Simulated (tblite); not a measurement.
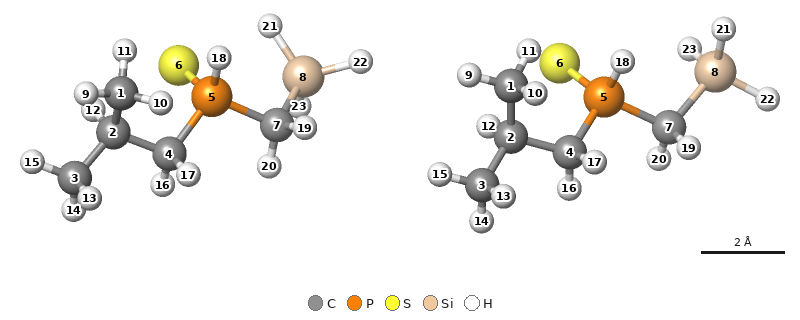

Two geometries of C5H15PSSi, drawn at one scale. One is the start of a relaxation, the other its converged end. A ball-and-stick model, seen at a tilt.

The calculation used tblite 0.8.0, GFN2-xTB geometry optimisation, gas phase. 

### Which one is relaxed?

The right one is the relaxed one. H21 moves most after the best rigid fit: 1.81 Å. By element the largest moves are H 1.81 Å, S 0.61 Å, P 0.41 Å, C 0.40 Å, Si 0.38 Å. Some distances before and after: S6–Si8 3.088 → 3.780 Å, P5–S6 1.731 → 1.930 Å, C7–Si8 1.868 → 1.912 Å, C4–P5 1.799 → 1.841 Å. Bond angles that change, for instance: C7–P5–H18 112.4° → 100.7°, C4–P5–H18 112.6° → 102.7°, C4–P5–S6 106.8° → 115.3°. Among other motions, groups turn about C7–Si8 by about 45°, C1–C2 by about 30°, P5–C7 by about 30°. After 148 geometry steps the energy has fallen by 48.1 kcal/mol. Cost: 1.6 s on 1 thread of Arm Neoverse V1 (shared host).
